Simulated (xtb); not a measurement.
**B2PN2H7 (SMILES BPB(N)N) at GFN1-xTB**

What is the electronic atomisation energy of B2PN2H7 at GFN1-xTB? 

The calculation is run with xtb 6.7.1.

2 further runs of the same task are left out: 2 set aside as unsound or not needed.

**1. Starting point**

The species is B2PN2H7 (12 atoms), meant as a singlet with charge 0. As SMILES, `BPB(N)N`. The coordinates come from a GFN2-xTB relaxation.

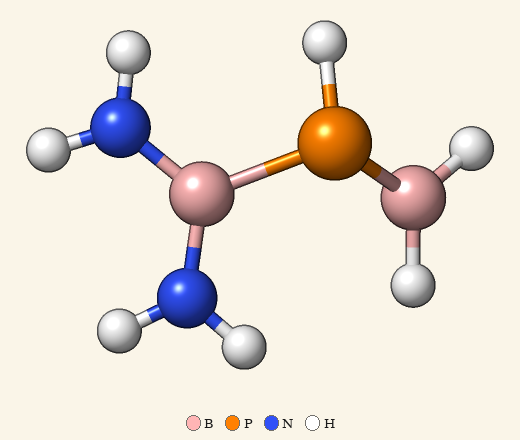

Viewed from a chosen angle; boron pink, phosphorus orange, nitrogen blue, hydrogen white.

**2. Energy and gradient at GFN1-xTB**

xcontrol

```
$chrg 0
$spin 0
$end
```

geom.xyz

```xyz
12

B     -1.687540    -0.821880     1.356070
P     -1.350370     0.328770    -0.002720
B      0.469540     0.231440    -0.538650
N      1.232320     1.403040    -0.631470
N      1.014950    -1.016220    -0.864290
H     -1.329860    -1.935420     1.258150
H     -2.372690    -0.504930     2.250660
H     -1.480960     1.601990     0.514300
H      2.191130     1.417600    -0.931760
H      0.865050     2.315190    -0.428350
H      1.960190    -1.150890    -1.176280
H      0.488240    -1.868690    -0.805670
```

On the command line:

```sh
$ xtb geom.xyz -I xcontrol --gfn1 --grad > out.txt 2> xtb.err
```

The log of the run:

```text
* xtb version 6.7.1
[...]
          :  # basis functions                  40          :
[...]
          :  # electrons                        28          :
[...]
          :  Hamiltonian                  GFN1-xTB          :
[...]
          :  net charge                          0          :
          :  unpaired electrons                  0          :
[...]
   *** convergence criteria satisfied after 11 iterations ***
[...]
         ::                     SUMMARY                     ::
         :::::::::::::::::::::::::::::::::::::::::::::::::::::
         :: total energy             -15.641291257034 Eh    ::
         :: gradient norm              0.030412838876 Eh/a0 ::
         :: HOMO-LUMO gap              3.311778000195 eV    ::
         ::.................................................::
         :: SCC energy               -15.835263715022 Eh    ::
         :: -> electrostatic           0.034963057430 Eh    ::
         :: repulsion energy           0.198206359113 Eh    ::
         :: dispersion energy         -0.004233901126 Eh    ::
         :: halogen bond corr.         0.000000000000 Eh    ::
         :: add. restraining           0.000000000000 Eh    ::
         :: total charge               0.000000000000 e     ::
         :::::::::::::::::::::::::::::::::::::::::::::::::::::
[...]
        14        2.0000           -0.3702073             -10.0739 (HOMO)
        15                         -0.2485017              -6.7621 (LUMO)
[...]
          | TOTAL ENERGY              -15.641291257034 Eh   |
          | GRADIENT NORM               0.030412838876 Eh/α |
          | HOMO-LUMO GAP               3.311778000195 eV   |
           -------------------------------------------------
[...]
```

Standard error:

```text
normal termination of xtb
```

Wall time 0.046 s (1 thread of Intel Xeon Platinum 8259CL at 2.50GHz (Skylake/Cascade Lake), shared host).

**3. The B atom: a single-point energy at GFN1-xTB**

coord

```
$coord
      0.000000000000      0.000000000000      0.000000000000  b
$end
```

On the command line:

```sh
$ xtb --json --chrg 0 -u 1 --gfn 1 --sp -- coord > xtb.out
```

The log of the run:

```text
* xtb version 6.7.1
[...]
          :  # basis functions                   4          :
[...]
          :  # electrons                         3          :
[...]
          :  Hamiltonian                  GFN1-xTB          :
[...]
          :  net charge                          0          :
          :  unpaired electrons                  1          :
[...]
   *** convergence criteria satisfied after 3 iterations ***
[...]
         ::                     SUMMARY                     ::
         :::::::::::::::::::::::::::::::::::::::::::::::::::::
         :: total energy              -1.199869627501 Eh    ::
         :: gradient norm              0.000000000000 Eh/a0 ::
         :: HOMO-LUMO gap              0.000000000000 eV    ::
         ::.................................................::
         :: SCC energy                -1.199869627501 Eh    ::
         :: -> electrostatic           0.000000000000 Eh    ::
         :: repulsion energy           0.000000000000 Eh    ::
         :: dispersion energy          0.000000000000 Eh    ::
         :: halogen bond corr.         0.000000000000 Eh    ::
         :: add. restraining           0.000000000000 Eh    ::
         :: total charge              -0.000000000000 e     ::
         :::::::::::::::::::::::::::::::::::::::::::::::::::::
[...]
         2        0.3333           -0.2794758              -7.6049 (HOMO)
         3        0.3333           -0.2794758              -7.6049 (LUMO)
[...]
          | TOTAL ENERGY               -1.199869627501 Eh   |
          | GRADIENT NORM               0.000000000000 Eh/α |
          | HOMO-LUMO GAP               0.000000000000 eV   |
           -------------------------------------------------
[...]
```

Standard error:

```text
normal termination of xtb
```

It took 0.026 s on 1 thread of Intel Xeon Platinum 8259CL at 2.50GHz (Skylake/Cascade Lake), shared host.

**4. The H atom: the energy at GFN1-xTB**

in.coord

```
$coord angs
     0.0000000     0.0000000     0.0000000  H
$end
```

On the command line:

```sh
$ xtb --chrg 0 --uhf 1 --json --gfn 1 --scc -- in.coord > out.txt 2> xtb.err
```

The log of the run:

```text
* xtb version 6.7.1
[...]
          :  # basis functions                   2          :
[...]
          :  # electrons                         1          :
[...]
          :  Hamiltonian                  GFN1-xTB          :
[...]
          :  net charge                          0          :
          :  unpaired electrons                  1          :
[...]
   *** convergence criteria satisfied after 3 iterations ***
[...]
         ::                     SUMMARY                     ::
         :::::::::::::::::::::::::::::::::::::::::::::::::::::
         :: total energy              -0.401429474462 Eh    ::
         :: gradient norm              0.000000000000 Eh/a0 ::
         :: HOMO-LUMO gap              8.751550000000 eV    ::
         ::.................................................::
         :: SCC energy                -0.401429474462 Eh    ::
         :: -> electrostatic           0.000000000000 Eh    ::
         :: repulsion energy           0.000000000000 Eh    ::
         :: dispersion energy          0.000000000000 Eh    ::
         :: halogen bond corr.         0.000000000000 Eh    ::
         :: add. restraining           0.000000000000 Eh    ::
         :: total charge               0.000000000000 e     ::
         :::::::::::::::::::::::::::::::::::::::::::::::::::::
[...]
         1        1.0000           -0.4014295             -10.9235 (HOMO)
         2                         -0.0798159              -2.1719 (LUMO)
[...]
          | TOTAL ENERGY               -0.401429474462 Eh   |
          | GRADIENT NORM               0.000000000000 Eh/α |
          | HOMO-LUMO GAP               8.751550000000 eV   |
           -------------------------------------------------
[...]
```

Standard error:

```text
normal termination of xtb
```

It took 0.026 s on 1 thread of Intel Xeon Platinum 8259CL at 2.50GHz (Skylake/Cascade Lake), shared host.

**5. The N atom: a single-point energy at GFN1-xTB**

start.xyz

```xyz
1
start
N      0.00000     0.00000     0.00000
```

Run the same way, it converges to -2.89526 Eh (log not shown).

**6. The P atom: the energy at GFN1-xTB**

start.xyz

```xyz
1
start
P      0.00000000     0.00000000     0.00000000
```

Run the same way, it converges to -2.42143 Eh (log not shown).

**7. Results**

Level: GFN1-xTB.

| quantity | value |
| --- | --- |
| molecule: total energy | -15.64129 Eh |
| molecule: dipole moment | 3.44 D |
| molecule: HOMO energy | -10.07 eV |
| molecule: LUMO energy | -6.76 eV |
| molecule: HOMO–LUMO gap | 3.31 eV |
| molecule: dispersion energy | -11.12 kJ/mol |
| molecule: largest force on an atom | 0.791 eV/Å |
| B atom: total energy | -1.19987 Eh |
| B atom: dipole moment | 0.00 D |
| B atom: HOMO energy (partly filled) | -7.60 eV |
| B atom: LUMO energy | -7.60 eV |
| H atom: total energy | -0.40143 Eh |
| H atom: dipole moment | 0.00 D |
| H atom: HOMO energy (partly filled) | -10.92 eV |
| N atom: total energy | -2.89526 Eh |
| N atom: dipole moment | 0.00 D |
| N atom: HOMO energy (partly filled) | -12.89 eV |
| P atom: total energy | -2.42143 Eh |
| P atom: dipole moment | 0.00 D |
| P atom: HOMO energy (partly filled) | -9.39 eV |
| P atom: LUMO energy | -0.67 eV |
| electronic atomisation energy | 60.398 eV |

In words: The method runs without spin polarisation, so open shells lack the exchange term that lowers high spin: such energies come out too high. The largest force (molecule) is 0.79 eV/Å: the shape isn't a stationary point for this species at this level. Taking the molecule apart into free atoms costs 60.40 eV (1393 kcal/mol), before zero-point energy and without spin-orbit coupling. Tight-binding and semi-empirical models aren't fitted to free atoms, so this value can be far from the true one. Mulliken charges (molecule) run from -0.51 on N4 to +0.35 on B3.
